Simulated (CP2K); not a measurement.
# CuNH4O (SMILES [NH2][Cu-][OH2+]): a chain of runs

Aim: a structure relaxation (singlet CuNH4O, GFN1-xTB), then energy and forces (doublet CuNH4O+, GFN1-xTB), then a structure relaxation (doublet CuNH4O+, GFN1-xTB), then energy and gradient (singlet CuNH4O, GFN1-xTB) of CuH4NO. 

The calculation is run with CP2K 2026.2.

### 1 Starting point

The species is CuNH4O (7 atoms), meant as a singlet with charge 0. As SMILES, `[NH2][Cu-][OH2+]`. The shape comes from GFN2-xTB, which is rough for such elements, and wasn't checked as a minimum. This is one conformer, not always the lowest. The run starts from this shape.

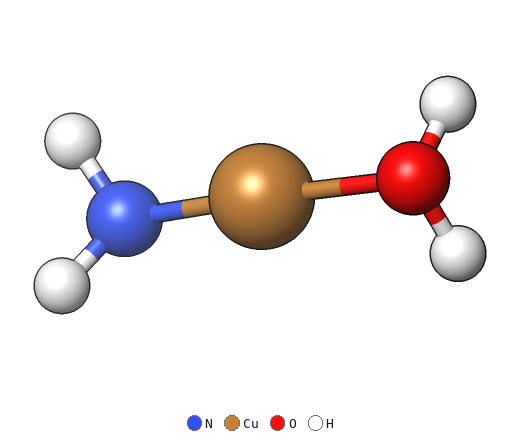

Viewed from a chosen angle; nitrogen blue, copper orange, oxygen red, hydrogen white.

### 2 A geometry optimisation at GFN1-xTB (run 1)

Input file molecule.inp:

```
&GLOBAL
   PROJECT_NAME molecule
   RUN_TYPE GEO_OPT
   PRINT_LEVEL LOW
&END

&FORCE_EVAL
   METHOD QUICKSTEP
   &DFT
      # Quickstep
      &QS
         METHOD XTB
         EPS_DEFAULT 1.0E-10
         &XTB
            GFN_TYPE 1
            CHECK_ATOMIC_CHARGES F
         &END
      &END
      &POISSON
         PERIODIC NONE
         POISSON_SOLVER ANALYTIC
      &END
      &SCF
         SCF_GUESS ATOMIC
         EPS_SCF 1.0E-07
         MAX_SCF 100
         &DIAGONALIZATION
            ALGORITHM STANDARD
         &END
         &MIXING
            METHOD BROYDEN_MIXING
            ALPHA 0.2
            NBUFFER 8
         &END
      &END
      &PRINT
         &MOMENTS
            PERIODIC F
            REFERENCE COM
            MAX_MOMENT 1
         &END
         &MULLIKEN OFF
         &END
         &HIRSHFELD OFF
         &END
      &END
   &END
   # atoms, cell and kinds
   &SUBSYS
      # vacuum box
      &CELL
         ABC 20 20.3 17.3
         PERIODIC NONE
      &END
      &COORD
         UNIT bohr
         N     -2.0680785     2.2655360    -1.0402564
         Cu    -0.0016630    -0.0390228     0.2290915
         O      2.1714276    -2.5782667     1.3227516
         H     -1.4828303     4.0833958    -1.0233812
         H     -3.8660773     2.2753814    -0.3971448
         H      1.5115352    -3.9983392     0.3636589
         H      3.7356862    -2.0086844     0.5452427
      &END
      &TOPOLOGY
         &CENTER_COORDINATES
         &END
      &END
   &END
&END

&MOTION
   &GEO_OPT
      OPTIMIZER BFGS
      MAX_ITER 100
      MAX_FORCE 4.5E-04
      RMS_FORCE 3.0E-04
   &END
   &PRINT
      &TRAJECTORY
         &EACH
            GEO_OPT 1
         &END
      &END
      &FORCES ON
         &EACH
            GEO_OPT 1
         &END
      &END
      &RESTART OFF
      &END
      &RESTART_HISTORY OFF
      &END
   &END
&END
```

Started as:

```console
$ OMP_NUM_THREADS=1 cp2k.psmp -i molecule.inp -o molecule.out
```

Standard output:

```text
CP2K| version string:                                       CP2K version 2026.2
 CP2K| Input file name                                              molecule.inp

 GLOBAL| Basis set file name                                           BASIS_SET
 GLOBAL| Potential file name                                           POTENTIAL
 GLOBAL| Coordinate file name                                      __STD_INPUT__
 GLOBAL| Method name                                                        CP2K
 GLOBAL| Project name                                                   molecule
 GLOBAL| Run type                                                        GEO_OPT
 GLOBAL| FFT library                                                       FFTW3
 GLOBAL| Diagonalization library                                       ScaLAPACK
 GLOBAL| Global print level                                                  LOW
 GLOBAL| Total number of message passing processes                             1
 GLOBAL| Number of threads for this process                                    1
 GLOBAL| CPU model name            Intel(R) Xeon(R) Platinum 8375C CPU @ 2.90GHz

 GENERATE|  Preliminary Number of Bonds generated:                             0
 GENERATE|  Achieved consistency in connectivity generation.

 TOTAL NUMBERS AND MAXIMUM NUMBERS

  Total number of            - Atomic kinds:                                   4
                             - Atoms:                                          7
                             - Shell sets:                                    15
                             - Shells:                                        15
                             - Primitive Cartesian functions:                106
                             - Cartesian basis functions:                     26
                             - Spherical basis functions:                     25

  Maximum angular momentum of the orbital basis functions:                     2

 SCF PARAMETERS         Density guess:                                    ATOMIC
                        --------------------------------------------------------
                        max_scf:                                             100
                        max_scf_history:                                       0
                        max_diis:                                              4
                        --------------------------------------------------------
                        eps_scf:                                        1.00E-07
                        eps_scf_history:                                0.00E+00
                        eps_diis:                                       1.00E-01
                        eps_eigval:                                     1.00E-05
                        --------------------------------------------------------
                        level_shift [a.u.]:                             0.000000
                        --------------------------------------------------------
                        Mixing method:                            BROYDEN_MIXING
                                                charge density mixing in g-space
                        --------------------------------------------------------
                        No outer SCF

 BFGS| Use rational function optimization for step estimation:                NO
 BFGS| Use model Hessian for initial guess:                                  YES
 BFGS| Restart Hessian:                                                       NO
 BFGS| Trust radius:                                                       0.472

 *******************************************************************************
 ***                     STARTING GEOMETRY OPTIMIZATION                      ***
 ***                                   BFGS                                  ***
 *******************************************************************************

 Extrapolation method: initial_guess

 Number of electrons:                                                         26
 Number of occupied orbitals:                                                 13
 Number of molecular orbitals:                                                13

 Number of orbital functions:                                                 25
 Number of independent orbital functions:                                     25

 SCF WAVEFUNCTION OPTIMIZATION

  Step     Update method      Time    Convergence         Total energy    Change
  ------------------------------------------------------------------------------
     1 NoMix/Diag. 0.20E+00    0.0     0.60377665       -14.4144143901 -1.44E+01
     2 Mixing/Diag.0.20E+00    0.0     0.72155773       -14.1950453281  2.19E-01
     3 Broy./Diag. 0.20E+00    0.0     0.63457794       -14.4510757907 -2.56E-01
     4 Broy./Diag. 0.20E+00    0.0     0.22174161       -14.3465787042  1.04E-01
     5 Broy./Diag. 0.20E+00    0.0     0.33794807       -14.2609689867  8.56E-02
     6 Broy./Diag. 0.20E+00    0.0     0.05525436       -14.3911555963 -1.30E-01
     7 Broy./Diag. 0.20E+00    0.0     0.09723955       -14.4393671511 -4.82E-02
     8 Broy./Diag. 0.20E+00    0.0     0.05858422       -14.4840758421 -4.47E-02
[... 48 lines left out ...]
 OPT| Total energy [hartree]                                      -14.5136647379
[... 73 lines left out ...]
 OPT| Maximum step size is converged                                          NO
[... 63 lines left out ...]
 TB_DIPOLE| Ref. Point [Bohr]      19.02992739      19.01820553      16.55084545
[... 77 lines left out ...]
  Repulsive potential energy:                                   0.07936808096207
[... 37 lines left out ...]
 OPT| Maximum gradient is converged                                           NO
[... 65 lines left out ...]
 OPT| Total energy [hartree]                                      -14.5248592023
[... 74 lines left out ...]
  Total energy:                                               -14.52506306636676
[... 74 lines left out ...]
  *** SCF run converged in    17 steps ***
[... 36 lines left out ...]
 OPT| RMS step size is converged                                              NO
[... 59 lines left out ...]
 TB_DIPOLE| Moment [Debye]          3.10059252      -3.32883005      -0.20032514
[... 71 lines left out ...]
  DFTB3 3rd order energy:                                      -0.00035287215643
[... 39 lines left out ...]
 OPT| RMS gradient is converged                                               NO
[... 72 lines left out ...]
 OPT| Maximum step size is converged                                          NO
[... 61 lines left out ...]
 TB_DIPOLE| Ref. Point [Bohr]      18.94153465      19.12437557      16.53344076
[... 71 lines left out ...]
  Repulsive potential energy:                                   0.08038701563770
[... 37 lines left out ...]
 OPT| Maximum gradient is converged                                           NO
[... 63 lines left out ...]
 OPT| Total energy [hartree]                                      -14.5255735664
[... 71 lines left out ...]
  Total energy:                                               -14.52560176810534
[... 73 lines left out ...]
  *** SCF run converged in    16 steps ***
[... 36 lines left out ...]
 OPT| RMS step size is converged                                              NO
[... 79 lines left out ...]
  Step     Update method      Time    Convergence         Total energy    Change
[... 55 lines left out ...]
 OPT| Convergence limit for RMS step size                           0.0015000000
[... 61 lines left out ...]
 TB_DIPOLE| Moment [a.u.]           1.46003941      -1.36304979       0.08586838
[... 72 lines left out ...]
  Electronic energy:                                            0.07814836864961
[... 39 lines left out ...]
 OPT| Convergence limit for RMS gradient                            0.0003000000
[... 70 lines left out ...]
 OPT| Convergence limit for maximum step size                       0.0030000000
[... 63 lines left out ...]
 TB_DIPOLE| Dipole type                                             non-periodic
[... 75 lines left out ...]
  Core Hamiltonian energy:                                    -14.68241919879411
[... 37 lines left out ...]
 OPT| Convergence limit for maximum gradient                        0.0004500000
[... 57 lines left out ...]
 TB_DIPOLE| Derivative [a.u.]       0.00000000       0.00000000       0.00000000
[... 73 lines left out ...]
  Dispersion energy:                                           -0.00124893285022
[... 57 lines left out ...]
  Step     Update method      Time    Convergence         Total energy    Change
[... 55 lines left out ...]
 OPT| Convergence limit for RMS step size                           0.0015000000
[... 59 lines left out ...]
 TB_DIPOLE| Moment [a.u.]           1.48080093      -1.38183640       0.14142508
[... 73 lines left out ...]
  Electronic energy:                                            0.07819369496017
[... 39 lines left out ...]
 OPT| Convergence limit for RMS gradient                            0.0003000000
[... 70 lines left out ...]
 OPT| Convergence limit for maximum step size                       0.0030000000
[... 68 lines left out ...]
 TB_DIPOLE| Dipole type                                             non-periodic
[... 73 lines left out ...]
  Core Hamiltonian energy:                                    -14.68344158374791
[... 37 lines left out ...]
 OPT| Convergence limit for maximum gradient                        0.0004500000
[... 60 lines left out ...]
 TB_DIPOLE| Derivative [a.u.]       0.00000000       0.00000000       0.00000000
[... 3 lines left out ...]
 OPT| **************************************************************************
 OPT| Step number                                                             54
 OPT| Optimization method                                                   BFGS
 OPT| Total energy [hartree]                                      -14.5262400801
 OPT| Effective energy change [hartree]                            -0.0000000682
 OPT| Predicted energy change [hartree]                            -0.0000000406
 OPT| Scaling factor                                                0.0000000000
 OPT| Step size                                                     0.0012843696
 OPT| Trust radius                                                  0.4724315332
 OPT| Decrease in energy                                                     YES
 OPT| Used time [s]                                                        0.029
 OPT|
 OPT| Maximum step size                                             0.0012843696
 OPT| Convergence limit for maximum step size                       0.0030000000
 OPT| Maximum step size is converged                                         YES
 OPT|
 OPT| RMS step size                                                 0.0004825916
 OPT| Convergence limit for RMS step size                           0.0015000000
 OPT| RMS step size is converged                                             YES
 OPT|
 OPT| Maximum gradient                                              0.0000390818
 OPT| Convergence limit for maximum gradient                        0.0004500000
 OPT| Maximum gradient is converged                                          YES
 OPT|
 OPT| RMS gradient                                                  0.0000196921
 OPT| Convergence limit for RMS gradient                            0.0003000000
 OPT| RMS gradient is converged                                              YES
 OPT| **************************************************************************
 OPT| Estimated peak process memory after this step [MiB]                    202

 *******************************************************************************
 ***                    GEOMETRY OPTIMIZATION COMPLETED                      ***
 *******************************************************************************

 write_final_structure: Optimization converged, writing XYZ file gladly:
  molecule-FINAL-1_54.xyz

 write_final_structure: Optimization converged, writing CIF file gladly:
  molecule-FINAL-1_54.cif

 write_final_structure: Done!

                    Reevaluating energy at the minimum

 Extrapolation method: ASPC

 Number of electrons:                                                         26
 Number of occupied orbitals:                                                 13
 Number of molecular orbitals:                                                13

 Number of orbital functions:                                                 25
 Number of independent orbital functions:                                     25

 SCF WAVEFUNCTION OPTIMIZATION

  Step     Update method      Time    Convergence         Total energy    Change
  ------------------------------------------------------------------------------
     1 NoMix/Diag. 0.20E+00    0.0     0.01118810       -14.5261245951 -1.45E+01
     2 Mixing/Diag.0.20E+00    0.0     0.46743497       -14.5255660190  5.59E-04
     3 Broy./Diag. 0.20E+00    0.0     0.46048990       -14.5496649869 -2.41E-02
     4 Broy./Diag. 0.20E+00    0.0     0.00613004       -14.5300611666  1.96E-02
     5 Broy./Diag. 0.20E+00    0.0     0.00081629       -14.5271466000  2.91E-03
     6 Broy./Diag. 0.20E+00    0.0     0.00161854       -14.5270560843  9.05E-05
     7 Broy./Diag. 0.20E+00    0.0     0.00023866       -14.5264446588  6.11E-04
     8 Broy./Diag. 0.20E+00    0.0     0.00038634       -14.5262876790  1.57E-04
     9 Broy./Diag. 0.20E+00    0.0     0.00005047       -14.5262409090  4.68E-05
    10 Broy./Diag. 0.20E+00    0.0     0.00002469       -14.5262347219  6.19E-06
    11 Broy./Diag. 0.20E+00    0.0     0.00000992       -14.5262379325 -3.21E-06
    12 Broy./Diag. 0.20E+00    0.0     0.00000132       -14.5262390766 -1.14E-06
    13 Broy./Diag. 0.20E+00    0.0     0.00000321       -14.5262393325 -2.56E-07
    14 Broy./Diag. 0.20E+00    0.0     0.00000020       -14.5262394803 -1.48E-07
    15 Broy./Diag. 0.20E+00    0.0     0.00000104       -14.5262397563 -2.76E-07
    16 Broy./Diag. 0.20E+00    0.0     0.00000009       -14.5262400495 -2.93E-07

  *** SCF run converged in    16 steps ***

  Core Hamiltonian energy:                                    -14.68340090999396
  Repulsive potential energy:                                   0.08056912616449
  Electronic energy:                                            0.07819707174319
  DFTB3 3rd order energy:                                      -0.00035647678378
  Dispersion energy:                                           -0.00124886064912
  Correction for halogen bonding:                               0.00000000000000

  Total energy:                                               -14.52624004951917

 TB_DIPOLE| Dipole type                                             non-periodic
 TB_DIPOLE| Ref. Point [Bohr]      18.91254086      19.07453283      16.31155656
 TB_DIPOLE| Moment [a.u.]           1.46349356      -1.40521982       0.12708746
 TB_DIPOLE| Moment [Debye]          3.71982923      -3.57171219       0.32302408
 TB_DIPOLE| Derivative [a.u.]       0.00000000       0.00000000       0.00000000

 ENERGY| Total FORCE_EVAL ( QS ) energy [hartree]            -14.526240049519172

 MEMORY| Estimated peak process memory [MiB]                                 202

 -------------------------------------------------------------------------------
 -                                                                             -
 -                                T I M I N G                                  -
 -                                                                             -
 -------------------------------------------------------------------------------
 SUBROUTINE                       CALLS  ASD         SELF TIME        TOTAL TIME
                                MAXIMUM       AVERAGE  MAXIMUM  AVERAGE  MAXIMUM
 CP2K                                 1  1.0    0.008    0.008    1.592    1.592
 cp_geo_opt                           1  2.0    0.000    0.000    1.506    1.506
 geoopt_bfgs                          1  3.0    0.009    0.009    1.506    1.506
 cp_eval_at                          56  4.0    0.006    0.006    1.467    1.467
 qs_forces                           55  5.0    0.005    0.005    1.438    1.438
 qs_energies                         56  6.0    0.003    0.003    1.384    1.384
 scf_env_do_scf                      56  7.0    0.002    0.002    1.098    1.098
 scf_env_do_scf_inner_loop          982  8.0    0.036    0.036    1.096    1.096
 qs_scf_new_mos                     982  9.0    0.007    0.007    0.865    0.865
 cp_dbcsr_plus_fm_fm_t             1093 10.9    0.008    0.008    0.508    0.508
 calculate_dm_sparse               1038 10.0    0.002    0.002    0.482    0.482
 dbcsr_multiply_generic            1303 11.9    0.033    0.033    0.463    0.463
 eigensolver                        983 10.0    0.036    0.036    0.234    0.234
 make_m2s                          2606 12.9    0.014    0.014    0.211    0.211
 copy_dbcsr_to_fm                  1249 10.1    0.011    0.011    0.211    0.211
 -------------------------------------------------------------------------------

 -------------------------------------------------------------------------------
```

Run time: 2.6 s. Hardware: 1 thread of Intel Xeon Platinum 8375C at 2.90GHz (Ice Lake), shared host; peak memory 0.19 GiB.

Steps, from the record of the run:

```tsv
step	energy from the first frame kept (eV)	largest force (eV/Å)
1	0.0000	0.9347
4	-0.2110	0.4142
7	-0.2238	0.1491
10	-0.2296	0.1564
13	-0.2312	0.0792
16	-0.2329	0.0197
19	-0.2332	0.0349
22	-0.2336	0.0253
25	-0.2346	0.1308
28	-0.2307	0.5911
31	-0.2384	0.0493
34	-0.2401	0.1508
37	-0.2438	0.2471
40	-0.2458	0.1055
43	-0.2470	0.0808
46	-0.2478	0.1187
49	-0.2482	0.0395
52	-0.2486	0.0265
55	-0.2486	0.0025
```

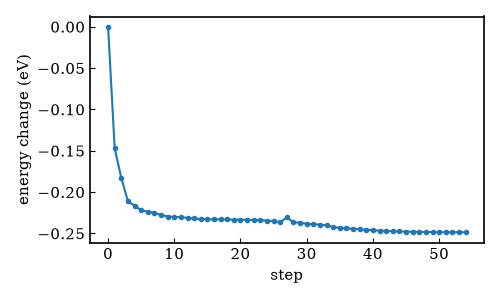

Energy along the run.

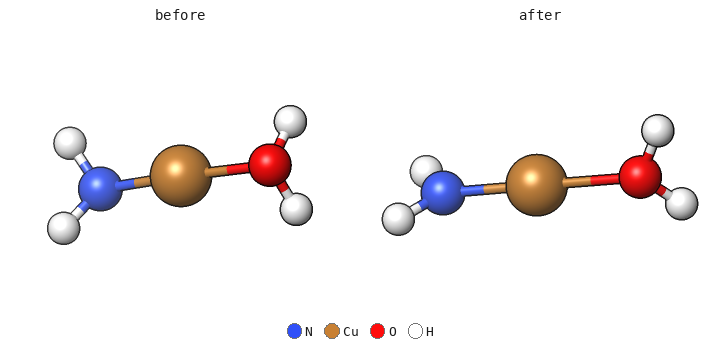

Before and after, at one scale.

After the run. Bond lengths: N1–Cu2 1.845 Å, Cu2–O3 2.038 Å, N1–H4 1.008 Å, N1–H5 1.008 Å, O3–H6 0.956 Å, O3–H7 0.956 Å. Angles: N1–Cu2–O3 179.7°, Cu2–N1–H4 126.8°, Cu2–N1–H5 126.7°, Cu2–O3–H6 120.8°, Cu2–O3–H7 121.0°, H4–N1–H5 106.4°, H6–O3–H7 108.8°.

(Continued in part 2 of 3.)
